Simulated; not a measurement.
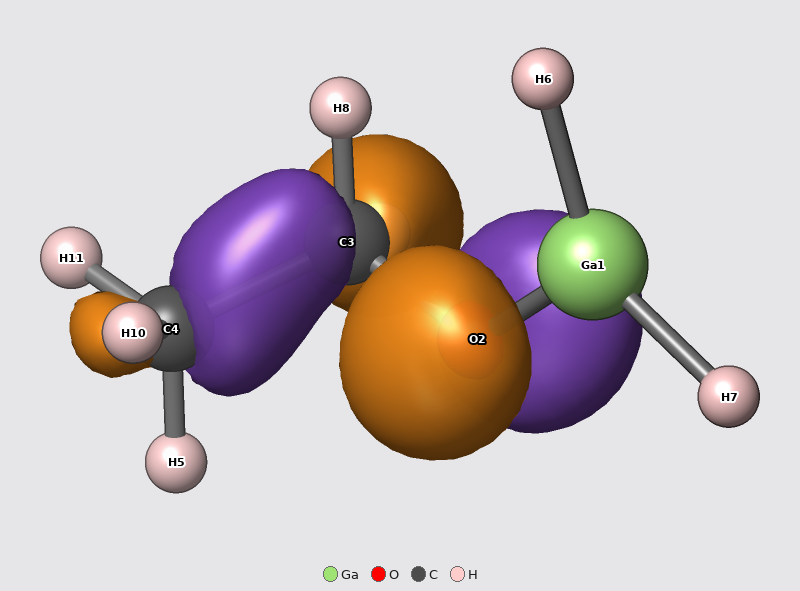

*C₂H₇GaO. One frontier orbital at ±0.15 Å⁻³ᐟ² (orange and purple are the two phases), seen at a tilt.*

The reactant side of a reaction path; geometry: PBE0-D4/def2-TZVP.

The calculation used RKS PBE0-D4/def2-TZVPP.

```yaml
atoms:
  - { symbol: Ga, position_ang: [-2.1139, -0.2901, -0.6922] }
  - { symbol: O, position_ang: [-0.3717, -0.0249, -0.9572] }
  - { symbol: C, position_ang: [0.6275, -0.4637, -0.0695] }
  - { symbol: C, position_ang: [1.3179, 0.7096, 0.5901] }
  - { symbol: H, position_ang: [1.7252, 1.3840, -0.1661] }
  - { symbol: H, position_ang: [-2.4934, -1.0905, 0.5978] }
  - { symbol: H, position_ang: [-3.0219, 0.3147, -1.8003] }
  - { symbol: H, position_ang: [0.2177, -1.1336, 0.7019] }
  - { symbol: H, position_ang: [1.3595, -1.0487, -0.6410] }
  - { symbol: H, position_ang: [0.6159, 1.2757, 1.2081] }
  - { symbol: H, position_ang: [2.1372, 0.3677, 1.2283] }
```

**Which orbital is it: HOMO or LUMO?**

The HOMO, at −7.83 eV. Its weight (Hirshfeld) is mainly on O2 (about 55 %), C3 (about 15 %), Ga1 (about 10 %), C4 (about 10 %) and H9 (about 10 %).

The PBE0-D4/def2-TZVPP run behind this (11 atoms in its input) took 3.4 s of wall time on 4 threads of Arm Neoverse V1. Command: `dft run in.yaml --threads 4 --pin off --events-out ev --progress --plain --max-ram 9574MiB`. The host was shared, and the program was a development build.
